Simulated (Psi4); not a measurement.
**U-wB97M-V/def2-TZVPP (core potential) run of SnH2F (SMILES [F][SnH2])**

What is the vertical doublet–quartet gap of SnH2F at U-wB97M-V/def2-TZVPP (core potential)? 

Program for the calculation: Psi4 1.11.

1 further run of the same task is left out (set aside as unsound or not needed).

## (1) Starting point

SnH2F: 4 atoms, total charge 0, spin state doublet. As SMILES, `[F][SnH2]`. Geometry: relaxed at PBE0-D4/def2-TZVP.

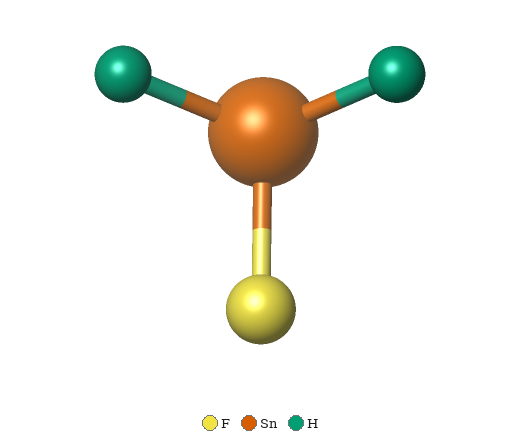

The structure, seen from a chosen angle (fluorine yellow, tin orange, hydrogen teal).

## (2) A single-point energy at U-wB97M-V/def2-TZVPP (core potential)

File input.in:

```
memory 1.6 GB

molecule m {
  0 2
  F     -1.552600    -0.190000     0.640700
  Sn     0.028300    -0.242200    -0.468300
  H      1.184100    -1.054400     0.524100
  H      0.395700     1.426200    -0.716700
  symmetry c1
}

set reference uks
set puream true
set e_convergence 1e-09
set d_convergence 1e-08
set scf_type pk
set dft_radial_points 99
set dft_spherical_points 590
set maxiter 200

energy("wb97m-v/def2-TZVPP")
print_variables()
```

On the command line:

```bash
psi4 input.in input.out -n 1
```

input.out:

```text
[...]
    !!!  WARNING: ECP capability is in beta. Please check occupations closely.  !!!
[...]
  Running in c1 symmetry.
[...]
  Nuclear repulsion =   71.224961374238049
[...]
  Multiplicity = 2
[...]
  Nalpha       = 17
  Nbeta        = 16
[...]
    Number of basis functions: 109
[...]
 WARNING: Atomic UHF is not converging! Try casting from a smaller basis or call Rob at CCMST.
   -------------------------
[...]
   @UKS iter   1:  -315.16001533135147   -1.56958e+00   5.57498e-03 ADIIS/DIIS
[...]
   @UKS iter  13:  -315.29142085200658   -4.14957e-12   7.26935e-09 DIIS
[...]
   @S^2 Observed:                7.523835760E-01
[...]
    Orbital Energies [Eh]
    ---------------------
    Alpha Occupied:
       1A    -24.844622     2A     -5.275770     3A     -3.608227
       4A     -3.605905     5A     -3.602769     6A     -1.265741
       7A     -1.165911     8A     -1.165619     9A     -1.162290
      10A     -1.161149    11A     -1.147354    12A     -0.638485
      13A     -0.502855    14A     -0.499190    15A     -0.488549
      16A     -0.431313    17A     -0.321764
    Alpha Virtual:
      18A      0.024780    19A      0.076611    20A      0.080279
      21A      0.134136    22A      0.138519    23A      0.175957
      24A      0.217650    25A      0.255458    26A      0.256269
[...]
  @UKS Final Energy:  -315.29142085200658
   => Energetics <=
    Nuclear Repulsion Energy =             71.2249613742380490
    One-Electron Energy =                -659.1869311079743738
    Two-Electron Energy =                 293.2251306585906718
    DFT Exchange-Correlation Energy =     -20.6848431913240631
    Empirical Dispersion Energy =           0.0000000000000000
    VV10 Nonlocal Energy =                  0.1302614144631234
    Total Energy =                       -315.2914208520065813
[...]
 Multipole Moments:
 ------------------------------------------------------------------------------------
     Multipole            Electronic (a.u.)      Nuclear  (a.u.)        Total (a.u.)
 ------------------------------------------------------------------------------------
 L = 1.  Multiply by 2.5417464519 to convert [e a0] to [Debye]
 Dipole X            :         12.2124575          -11.3966557            0.8158018
 Dipole Y            :         -1.7764411            1.6850364           -0.0914047
 Dipole Z            :        -11.3128170           10.6115281           -0.7012889
 Magnitude           :                                                    1.0796729
[...]
```

Run time: 49 s. Hardware: 1 thread of Intel Xeon 6975P-C (Granite Rapids), shared host; peak memory 0.7 GiB.

## (3) The quartet, same level

File fh2sn.xyz:

```xyz
4
FH2Sn
F     -1.552600    -0.190000     0.640700
Sn     0.028300    -0.242200    -0.468300
H      1.184100    -1.054400     0.524100
H      0.395700     1.426200    -0.716700
```

File fh2sn.py:

```python
import psi4

psi4.set_memory('1600 MB')
psi4.set_num_threads(1)
psi4.core.set_output_file('fh2sn.out', False)

with open('fh2sn.xyz') as f:
    atoms = ''.join(f.readlines()[2:])
geom = psi4.geometry('0 4\n' + atoms + 'symmetry c1')

psi4.set_options({
    'basis': 'def2-TZVPP',
    'reference': 'uks',
    'puream': True,
    'e_convergence': 1e-09,
    'd_convergence': 1e-08,
    'scf_type': 'pk',
    'dft_radial_points': 99,
    'dft_spherical_points': 590,
    'maxiter': 200,
})

e = psi4.energy("wb97m-v")
print('E =', round(e, 9))
```

On the command line:

```bash
python fh2sn.py
```

fh2sn.out:

```text
[...]
    !!!  WARNING: ECP capability is in beta. Please check occupations closely.  !!!
[...]
  Running in c1 symmetry.
[...]
  Nuclear repulsion =   71.224961374238049
[...]
  Multiplicity = 4
[...]
  Nalpha       = 18
  Nbeta        = 15
[...]
    Number of basis functions: 109
[...]
 WARNING: Atomic UHF is not converging! Try casting from a smaller basis or call Rob at CCMST.
   -------------------------
[...]
   @UKS iter   1:  -314.86708222652794   -1.27665e+00   6.17978e-03 ADIIS/DIIS
[...]
   @UKS iter  21:  -315.04737154441915   -4.83737e-11   8.28730e-09 DIIS
[...]
   @S^2 Observed:                3.764809376E+00
[...]
    Orbital Energies [Eh]
    ---------------------
    Alpha Occupied:
       1A    -24.871527     2A     -5.288526     3A     -3.622241
       4A     -3.620127     5A     -3.612710     6A     -1.290091
       7A     -1.186498     8A     -1.182301     9A     -1.174795
      10A     -1.172342    11A     -1.159788    12A     -0.684390
      13A     -0.547653    14A     -0.542198    15A     -0.513100
      16A     -0.500917    17A     -0.351729    18A     -0.177374
    Alpha Virtual:
      19A      0.043187    20A      0.063510    21A      0.116523
      22A      0.123927    23A      0.158231    24A      0.198653
      25A      0.221006    26A      0.231746    27A      0.254377
[...]
  @UKS Final Energy:  -315.04737154441915
   => Energetics <=
    Nuclear Repulsion Energy =             71.2249613742380490
    One-Electron Energy =                -658.4397940825344904
    Two-Electron Energy =                 292.6714720600660939
    DFT Exchange-Correlation Energy =     -20.6334023924442675
    Empirical Dispersion Energy =           0.0000000000000000
    VV10 Nonlocal Energy =                  0.1293914962554587
    Total Energy =                       -315.0473715444191498
[...]
 Multipole Moments:
 ------------------------------------------------------------------------------------
     Multipole            Electronic (a.u.)      Nuclear  (a.u.)        Total (a.u.)
 ------------------------------------------------------------------------------------
 L = 1.  Multiply by 2.5417464519 to convert [e a0] to [Debye]
 Dipole X            :         12.1944461          -11.3966557            0.7977904
 Dipole Y            :         -1.5177674            1.6850364            0.1672690
 Dipole Z            :        -10.7838642           10.6115281           -0.1723362
 Magnitude           :                                                    0.8331555
[...]
```

On the terminal:

```text
Memory set to   1.490 GiB by Python driver.
  Threads set to 1 by Python driver.
E = -315.047371544
```

Wall time 77 s (1 thread of Intel Xeon 6975P-C (Granite Rapids), shared host); peak memory 0.7 GiB.

## (4) Outcome

At U-wB97M-V/def2-TZVPP (core potential):

```
                                        quantity          value
                           doublet: total energy  -315.29142 Eh
                          doublet: dipole moment         2.74 D
     doublet: HOMO energy (highest over α and β)       -8.76 eV
      doublet: LUMO energy (lowest over α and β)       -1.86 eV
                                   doublet: ⟨S²⟩          0.752
                           quartet: total energy  -315.04737 Eh
                          quartet: dipole moment         2.12 D
     quartet: HOMO energy (highest over α and β)       -4.83 eV
                                   quartet: ⟨S²⟩          3.765
vertical energy of the quartet above the doublet       6.641 eV
```

**Reading.** At this shape the quartet lies 6.64 eV (641 kJ/mol) above the doublet.
